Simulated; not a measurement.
# Au2S (model cell, started as antifluorite): from the cell to its phonons, part 2 of 2

Aim: the phonons of Au2S (model cell, started as antifluorite) at a cell relaxed beforehand at this level. After the zone centre comes a 4×4×4 q mesh on a 12×12×12 k mesh.

DFT PBE, scalar-relativistic, plane waves, PAW.

So far. Step 2 (Zone-centre response): Before it was imposed, the acoustic sum rule was missed by 3.4e-5 eV/Å². Small misses are needed for a sound result but don't prove that mesh and cutoff are converged. The lowest optical mode is imaginary, 223.6i cm⁻¹, so the energy falls along it.

The structure was built from a prototype and need not be the compound's stable phase.

**3. Response at finite wavevector**

Stability and thermal properties need the whole zone. Linear response on a 4×4×4 q mesh gives force constants as far as a supercell of that size would.

The input, input.yaml:

```yaml
crystal:
  lattice:
    - [0.0, 3.1084805263, 3.1084805263]
    - [3.1084805263, 0.0, 3.1084805263]
    - [3.1084805263, 3.1084805263, 0.0]
  atoms:
    - { symbol: S, position: [0.0, 0.0, 0.0] }
    - { symbol: Au, position: [0.25, 0.25, 0.25] }
    - { symbol: Au, position: [0.75, 0.75, 0.75] }
kpoints:
  mp_grid: { grid: [12, 12, 12] }
hamiltonian:
  xc: pbe
scf:
  occupations: { method: methfessel_paxton, width: 0.15 }
output:
  eigenvalues: true
phonons:
  method: dfpt
  qmesh: [4, 4, 4]
  temperatures: { t_max: 1000, t_step: 50 }
  qpath:
    path:
      - [[0.0, 0.0, 0.0], [0.5, 0.0, 0.5], [0.625, 0.25, 0.625]]
      - [[0.375, 0.375, 0.75], [0.0, 0.0, 0.0], [0.5, 0.5, 0.5], [0.5, 0.25, 0.75], [0.5, 0.0, 0.5]]
    npoints: 10
```

Run with:

```bash
dft run input.yaml --threads 4 --pin off --max-ram 7168MiB --backend cpu --events-out ev --progress --plain --runs-dir out
```

Numbers of over 12 decimals in the logs are rounded to 6 here.

The program printed:

```text
Warning: phonons: the dynamical matrix that this run interpolates holds no multipole term above the dipole-dipole one, and a site of this crystal is no centre of inversion, so its interpolated transverse optical and acoustic branches and sound speeds can stay off near Gamma, and the density of states and the thermodynamics with them. What a run solves at a wave vector of phonons.qpoints, Gamma apart, where the deck admits one, is free of this, and under fd what a larger phonons.supercell samples
[...]
Crystal: 3 atoms, lattice volume = 60.072 Å³
Basis set: ecut = 420 eV, 1211 PW (Γ), exchange–correlation on 60×60×60 points (8 copies of the dense FFT grid, shifted against one another)
Bands: 27, of which v1, the nominal top of the filled ones, is band 22 counted from 1 (21 counted from 0)
Symmetry: 48 space group operations
k-points: 72 of 1728
[...]
SCF iter   1: F=—  HF=-27199.456995 eV  |F-HF|=—  |Δ(HF+E_count)|=         —  Δρ=2.83e-3  dr2=8.88e-3  ethr=1.77e-3  ⟨swp⟩=5.1  Hψ=7935  notcnv=0
[...]
SCF iter   8: F=-27199.456200 eV  HF=-27199.456200 eV  |F-HF|=7.28e-12  |Δ(HF+E_count)|=  3.64e-11  S|Δr|=    0.00e0  Δρ=6.32e-8  dr2=5.65e-13  ethr=1.00e-12  ⟨swp⟩=7.3  Hψ=9015  notcnv=0
SCF 1 converged in 8 iterations: F = -27199.456200 eV  dr2 = 5.65e-13
[...]
iter 1 solved again at ethr=4.00e-8 eV; its pass at ethr=3.10e-3 eV (dr2=1.76e-5 eV) is discarded
SCF iter   1: F=—  HF=-27199.456200 eV  |F-HF|=—  |Δ(HF+E_count)|=         —  Δρ=3.67e-7  dr2=9.04e-11  ethr=4.00e-8  ⟨swp⟩=3.8  Hψ=12785  notcnv=0
eigensolver tolerance schedule: the retry pair's looser diagonalisation over-reported the residual by 194812.25 of it (diagonalisation noise at an unbounded share of the residual, at the tolerance the schedule requests for it); recorded, not acted on — ethr = c·dr2/N_el stays at c = 1.0e-1
[...]
SCF iter   2: F=—  HF=-27199.456200 eV  |F-HF|=—  |Δ(HF+E_count)|=   5.04e-7  S|Δr|=    0.00e0  Δρ=3.58e-7  dr2=9.88e-11  ethr=1.00e-12  ⟨swp⟩=4.2  Hψ=5631  notcnv=0
[...]
SCF iter   5: F=-27199.456200 eV  HF=-27199.456200 eV  |F-HF|=3.64e-12  |Δ(HF+E_count)|=  7.28e-12  S|Δr|=    0.00e0  Δρ=5.69e-8  dr2=2.23e-12  ethr=1.00e-12  ⟨swp⟩=2.0  Hψ=3802  notcnv=0
SCF 2 converged in 5 iterations: F = -27199.456200 eV  dr2 = 2.23e-12
phonons: the bands overlap, so this run is a metal and interpolates without the dipole-dipole term. If the crystal is really an insulator or semiconductor, its LO-TO splitting is missing
NSCF: frozen V_eff on 72 k-points
[...]
DFPT response loops at q = (0, 0, 0) (fractional): preconditioner auto → Kerker (q_TF=auto, 2.590 Å⁻¹) (partly filled bands, converged f_vac=0.047); β = 1.00, the filter's whole step (`scf.mixing.beta` (0.50) is not read by the response loops under this deck's `scf.mixing.preconditioner`; to damp them name `kerker` or `kerker_dos`, under which they read `scf.mixing.beta`, and type it under 1.00, their step now; both keys bind the ground state too); Broyden in place of MSR1
[...]
phonons.qmesh, q = [0.0000, 0.2500, -0.5000]: its response loops start from zero, take more passes and end by a threshold: the memory limit or budget leaves too little room for the subspace of the ground state's own states beside the solves, or none could be made (phonons.method)
[...]
SCF converged after 8 iterations
[...]
Free energy (F): -27199.456200 eV
[...]
Internal energy: -27199.456257 eV  (E = F + TS)
E sigma→0 (E₀):  -27199.456214 eV
Entropy (-TS):   0.000058 eV (0.019 meV/atom)
Fermi energy:    13.312241 eV
[...]
--- Band table (eV; the first three rows and the last of 72) ---
  k-point 0: bands = [... 18 lower, 11.4698, 11.4698, 13.4662, 13.4662, 13.4662, 17.1888, 17.1888, 17.1888, ... 1 higher]
  k-point 1: bands = [... 18 lower, 11.3793, 11.3793, 13.3896, 13.4249, 13.4249, 16.5036, 17.3646, 17.3646, ... 1 higher]
  k-point 2: bands = [... 18 lower, 11.1325, 11.1325, 13.0523, 13.3386, 13.3386, 15.8930, 17.8082, 17.8082, ... 1 higher]
  k-point 71: bands = [... 18 lower, 10.2162, 10.3989, 11.7143, 11.7143, 16.3682, 16.3682, 17.5761, 18.0486, ... 1 higher]
--- Phonons (Γ-DFPT): 2 representative perturbations + reference (Σ response iterations 6) ---
  ASR residual: 3.703e-5 → 0.000e0 eV/Å²; symmetrization residual: 3.573e-6 eV/Å²
  ASR residual per site (eV/Å²): 1.73e-5 3.70e-5 3.70e-5
  Γ frequencies (cm⁻¹): -223.55 -223.55 -223.55 0.00 0.00 0.00 24.29 24.29 24.29
--- Phonons (arbitrary-q DFPT): 8 irreducible q on the 4×4×4 mesh ---
  q = [0.0000, 0.0000, 0.0000] (star 1, of the zone-centre solve; hermiticity 1.31e-6, symmetrization 9.08e-13): -223.55 -223.55 -223.55 -0.00 -0.00 0.00 24.29 24.29 24.29
  q = [0.0000, 0.0000, 0.2500] (star 8, 2 solved perturbations on 936 of 1728 k-point pairs; hermiticity 2.78e-6, symmetrization 4.73e-12): -153.73 -153.73 -48.36 -21.10 -21.10 33.86 35.11 35.11 112.77
[...]
q = [0.0000, 0.2500, 0.2500] (star 6, 4 solved perturbations in 1608 linear systems a pass and spin channel, the states on 510 of 1728 k-point pairs; hermiticity 1.53e-5, symmetrization 2.07e-12): -97.04 -97.04 -23.97 -23.97 -11.21 23.42 59.87 59.87 106.15
[...]
sum rule: each row above includes the acoustic sum rule's correction from the zone centre's row sums; it moved no ω² by more than (0.38 cm⁻¹)²
  mesh force constants: q→R imaginary residual 1.21e-17; ASR residual 3.703e-5 → 0.000e0 eV/Å²; symmetrization residual 5.551e-16 eV/Å²
  interpolated dispersion: 62 rows × 9 modes
  density of states and harmonic sums: on the 20×20×20 q-mesh, interpolated from the force constants of a 4×4×4 supercell (no non-analytic term)
  largest difference from the sums on the solved wave vectors: F 3.51e-2 eV, S 4.77e-5 and C_V 1.42e-5 eV/K
  zero-point energy: 0.024165 eV/cell   skipped modes (ω ≤ 0): 1117, of them read as no rigid motion or as one in doubt: 1114 (4.307e0 modes/cell left out, lowest -223.55 cm⁻¹)   left out of the sums: 4.79e-1 of the cell's modes: C_V's classical limit lies that fraction below 3 k_B per atom; for a crystal, a wire or a layer, F and S can be off by more, and a phonons.interpolated_qmesh denser along its periods is the remedy for the sampling
```

The job ended after 15 min (4 threads of Arm Neoverse V1, shared host; peak memory 4.5 GiB).

This step gave:

| Property | Result |
| --- | --- |
| sum-rule residual before enforcement | 3.70e-5 eV/Å² |
| lowest frequency on the path | -223.5 cm⁻¹ |
| highest frequency on the path or at a solved wavevector | 194.9 cm⁻¹ |
| lowest mode on the q mesh (acoustic modes at Γ apart) | -223.6 cm⁻¹ |

Frequencies (cm⁻¹) solved at each irreducible wavevector; negative means imaginary. Frequencies by wavevector, by row:

| q in reciprocal lattice units | star | mode 1 | mode 2 | mode 3 | mode 4 | mode 5 | mode 6 | mode 7 | mode 8 | mode 9 |
| --- | --- | --- | --- | --- | --- | --- | --- | --- | --- | --- |
| 0 0 0 | 1 | -223.6 | -223.6 | -223.6 | 0 | 0 | 0 | 24.3 | 24.3 | 24.3 |
| 0 0 0.25 | 8 | -153.7 | -153.7 | -48.4 | -21.1 | -21.1 | 33.9 | 35.1 | 35.1 | 112.8 |
| 0 0 -0.5 | 4 | -113.1 | -113.1 | -51 | -26.6 | -26.6 | 28.4 | 28.4 | 57.9 | 186.4 |
| 0 0.25 0.25 | 6 | -97 | -97 | -24 | -24 | -11.2 | 23.4 | 59.9 | 59.9 | 106.2 |
| 0 0.25 -0.5 | 24 | -46.2 | -45.2 | -25.7 | -7 | 9.3 | 58.3 | 85.1 | 128.9 | 175.4 |
| 0 0.25 -0.25 | 12 | -44.2 | -39.7 | -25.2 | -18.5 | -11.2 | 28.3 | 53.6 | 123.4 | 156.6 |
| 0 -0.5 -0.5 | 3 | -52.5 | -52.5 | -38.3 | 15.3 | 15.3 | 66 | 116.7 | 116.7 | 194.9 |
| 0.25 -0.5 -0.25 | 6 | -43.5 | -37.5 | -21.2 | -21.2 | 25.3 | 62 | 151.8 | 163.1 | 163.1 |

Interpolated from a 4×4×4 q mesh. The phonon branches at the labelled points (cm⁻¹):

| point | branch 1 | branch 2 | branch 3 | branch 4 | branch 5 | branch 6 | branch 7 | branch 8 | branch 9 |
| --- | --- | --- | --- | --- | --- | --- | --- | --- | --- |
| Γ | -224 | -224 | -224 | 0 | 0 | 0 | 24 | 24 | 24 |
| X | -52 | -52 | -38 | 15 | 15 | 66 | 117 | 117 | 195 |
| U | -43 | -43 | -36 | 7 | 22 | 62 | 111 | 160 | 179 |
| jump to K | -43 | -43 | -36 | 7 | 22 | 62 | 111 | 160 | 179 |
| Γ | -224 | -224 | -224 | 0 | 0 | 0 | 24 | 24 | 24 |
| L | -113 | -113 | -51 | -27 | -27 | 28 | 28 | 58 | 186 |
| W | -44 | -38 | -21 | -21 | 25 | 62 | 152 | 163 | 163 |
| X | -52 | -52 | -38 | 15 | 15 | 66 | 117 | 117 | 195 |

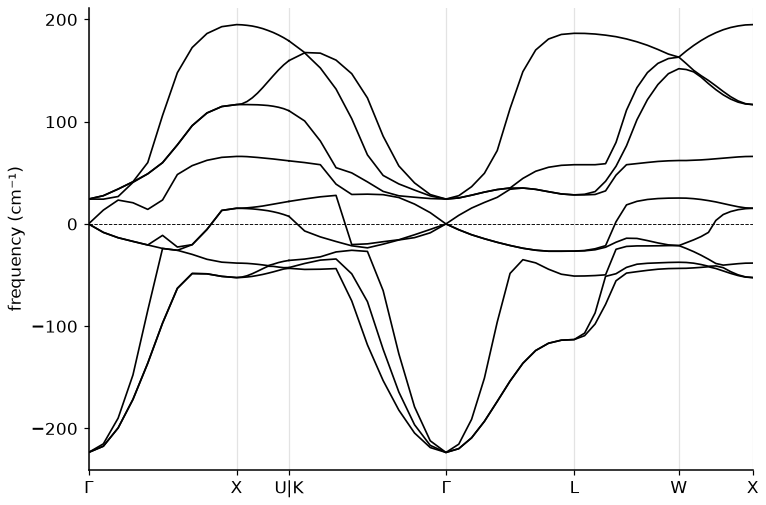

Phonon branches along the path.

The phonon density of states has structure finer than the step of the table below, so its rows give means over 20 cm⁻¹, whole bins alone (the curve runs from -222 to 198 cm⁻¹). Peaks (cm⁻¹: height): -42.5: 0.117, -22.5: 0.136, 22.5: 0.0593, 57.5: 0.0788, 177.5: 0.0396.

Tetrahedra on a 20×20×20 mesh, mean over bins of 5 cm-1. Interpolated from a 4×4×4 q mesh. Phonon density of states against wavenumber; means over each step:

| wavenumber (cm⁻¹) | phonon density of states (1/cm⁻¹/cell) |
| --- | --- |
| -200 | 0.00157 |
| -180 | 0.00239 |
| -160 | 0.00322 |
| -140 | 0.00423 |
| -120 | 0.00620 |
| -100 | 0.00863 |
| -80 | 0.00900 |
| -60 | 0.0183 |
| -40 | 0.0713 |
| -20 | 0.0800 |
| 0 | 0.0182 |
| 20 | 0.0410 |
| 40 | 0.0328 |
| 60 | 0.0478 |
| 80 | 0.0125 |
| 100 | 0.0147 |
| 120 | 0.0184 |
| 140 | 0.0154 |
| 160 | 0.0168 |
| 180 | 0.0261 |

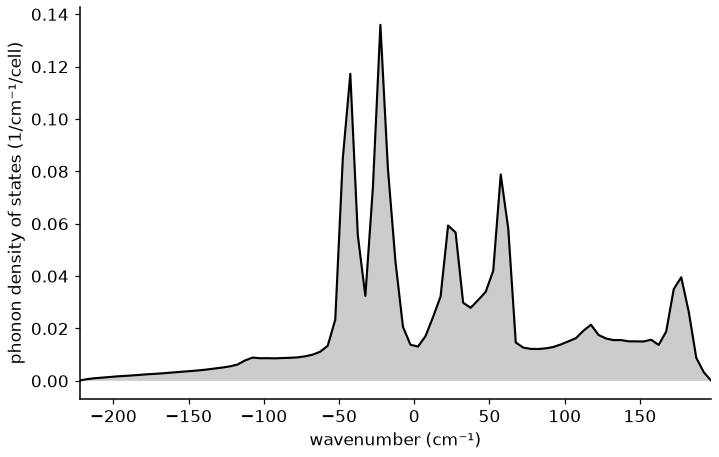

Phonon density of states against wavenumber.

The partial phonon density of states has structure finer than the step of the table below, so its rows give means over 20 cm⁻¹, whole bins alone (the curve runs from -234 to 210 cm⁻¹). Peaks (cm⁻¹: height): Au -43.9: 0.0955, -21.6: 0.114, 25.8: 0.0589, 59.2: 0.0709; S -108.1: 0.0109, -43.9: 0.0148, 84.3: 0.0129, 106.7: 0.0180, 176.4: 0.0348.

Phonopy on the run's constants, 15x15x15 mesh, Gaussian sigma 3.2 cm-1. Interpolated from a 4×4×4 q mesh. Table of partial phonon density of states by wavenumber; means over each step; values in 1/cm⁻¹/cell:

| wavenumber (cm⁻¹) | Au | S |
| --- | --- | --- |
| -220 | 4.2e-5 | 5.1e-4 |
| -200 | 1.3e-4 | 0.00146 |
| -180 | 2.4e-4 | 0.00246 |
| -160 | 2.5e-4 | 0.00251 |
| -140 | 5.2e-4 | 0.00431 |
| -120 | 6.3e-4 | 0.00509 |
| -100 | 0.00100 | 0.00777 |
| -80 | 0.00175 | 0.00625 |
| -60 | 0.0100 | 0.00797 |
| -40 | 0.0614 | 0.00970 |
| -20 | 0.0792 | 0.00323 |
| 0 | 0.0152 | 4.4e-4 |
| 20 | 0.0419 | 7.0e-4 |
| 40 | 0.0302 | 0.00237 |
| 60 | 0.0433 | 0.00403 |
| 80 | 0.00484 | 0.00947 |
| 100 | 0.00276 | 0.0104 |
| 120 | 0.00279 | 0.0155 |
| 140 | 0.00145 | 0.0138 |
| 160 | 0.00109 | 0.0160 |
| 180 | 0.00128 | 0.0247 |

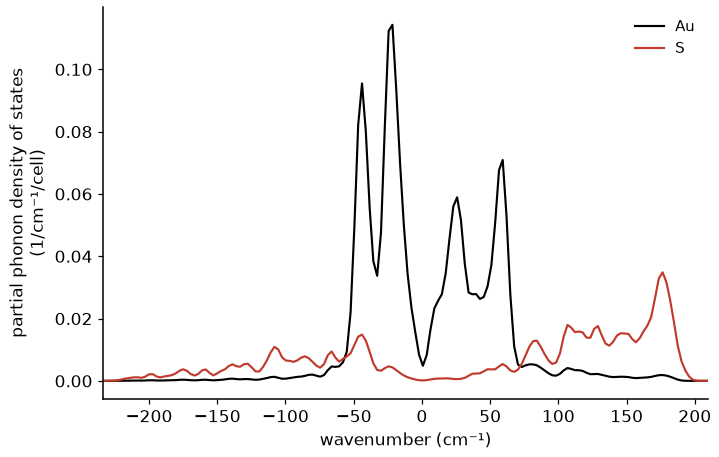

Partial phonon density of states against wavenumber.

Symmetry leaves 8 wavevectors to solve. The lowest mode among them, the acoustic zeros apart, lies at Γ and is imaginary, 223.6i cm⁻¹, so the energy falls along it.

**4. Isotope substitution**

An isotope changes the mass and not the force constants, so no new electronic calculation is needed; the shifts show which modes move this element.

The same force constants with the mass of S changed from 32.060 to 33.968 u (phonopy, no LO-TO term). Both lists are sorted by frequency; levels can cross, so a row need not hold one and the same mode. Modes under 3 cm⁻¹ are left out. Isotope shifts, by row:

| q | rank | natural mass (cm⁻¹) | changed mass (cm⁻¹) |
| --- | --- | --- | --- |
| 0 0 0 | 1 | -223.6 | -217.7 |
| 0 0 0 | 2 | -223.6 | -217.7 |
| 0 0 0 | 3 | -223.6 | -217.7 |
| 0 0 0 | 7 | 24.29 | 24.29 |
| 0 0 0 | 8 | 24.29 | 24.29 |
| 0 0 0 | 9 | 24.29 | 24.29 |
| 0 0 0.25 | 1 | -153.7 | -149.7 |
| 0 0 0.25 | 2 | -153.7 | -149.7 |
| 0 0 0.25 | 3 | -48.36 | -48.07 |
| 0 0 0.25 | 4 | -21.1 | -21.06 |
| 0 0 0.25 | 5 | -21.1 | -21.06 |
| 0 0 0.25 | 6 | 33.86 | 33.86 |
| 0 0 0.25 | 7 | 35.11 | 35.09 |
| 0 0 0.25 | 8 | 35.11 | 35.09 |
| 0 0 0.25 | 9 | 112.8 | 110.2 |
| 0 0 -0.5 | 1 | -113.1 | -109.9 |
| 0 0 -0.5 | 2 | -113.1 | -109.9 |
| 0 0 -0.5 | 3 | -50.99 | -50.88 |
| 0 0 -0.5 | 4 | -26.65 | -26.63 |
| 0 0 -0.5 | 5 | -26.65 | -26.63 |
| 0 0 -0.5 | 6 | 28.42 | 28.42 |
| 0 0 -0.5 | 7 | 28.42 | 28.42 |
| 0 0 -0.5 | 8 | 57.87 | 57.87 |
| 0 0 -0.5 | 9 | 186.4 | 181.5 |
| 0 0.25 0.25 | 1 | -97.04 | -94.91 |
| 0 0.25 0.25 | 2 | -97.04 | -94.91 |
| 0 0.25 0.25 | 3 | -23.97 | -23.94 |
| 0 0.25 0.25 | 4 | -23.97 | -23.94 |
| 0 0.25 0.25 | 5 | -11.21 | -11.21 |
| 0 0.25 0.25 | 6 | 23.42 | 23.37 |
| 0 0.25 0.25 | 7 | 59.87 | 59.55 |
| 0 0.25 0.25 | 8 | 59.87 | 59.55 |
| 0 0.25 0.25 | 9 | 106.2 | 103.3 |

A mode of this element alone would shift by -2.85 %. The highest zone-centre frequency without the field goes from 24.3 to 24.3 cm⁻¹ (+0.0 %).

**5. Summary of results**

```json
{
  "space group (within 0.01 Å)": "Fm-3m",
  "volume per atom": "20.0 Å³",
  "electronic character": "no gap on this mesh",
  "highest optical mode at the zone centre (no LO-TO term)": "24.3 cm⁻¹",
  "lowest optical zone-centre mode": "-224 cm⁻¹",
  "lowest mode on the q mesh (acoustic modes at Γ apart)": "-224 cm⁻¹",
  "highest frequency on the path or at a solved wavevector": "195 cm⁻¹",
  "imaginary modes on the 4×4×4 q mesh": "yes"
}
```

In words: Modes are clearly imaginary (beyond 10i cm⁻¹) at 8 of the 8 irreducible wavevectors, most at Γ (223.6i cm⁻¹), so this structure is not a minimum of the energy. The optical modes at Γ span -224 to 24 cm⁻¹ (negative means imaginary). The highest mode in this list at Γ, 24.3 cm⁻¹, is mostly motion of Au (100 % of the kinetic energy). With no gap, or one that is small against the smearing, the frequencies hang on the k mesh and the smearing, most of all near Kohn anomalies. Spin-orbit coupling is left out, which can matter for the heavy elements here. The starting cell was built on a prototype and not taken from a measurement, so the phase need not exist. These are harmonic frequencies at zero temperature: anharmonic shifts, linewidths and thermal expansion are left out.

[Logs are printed without paths, hosts, clocks, repeated set-up lines and the standing remarks that a program may print on its own settings, such as how far it seeks lower states.]

[Hosts, paths, dates, database ids (printed as entryN), source tags and the programs' standing remarks are cut or masked in the printed files.]
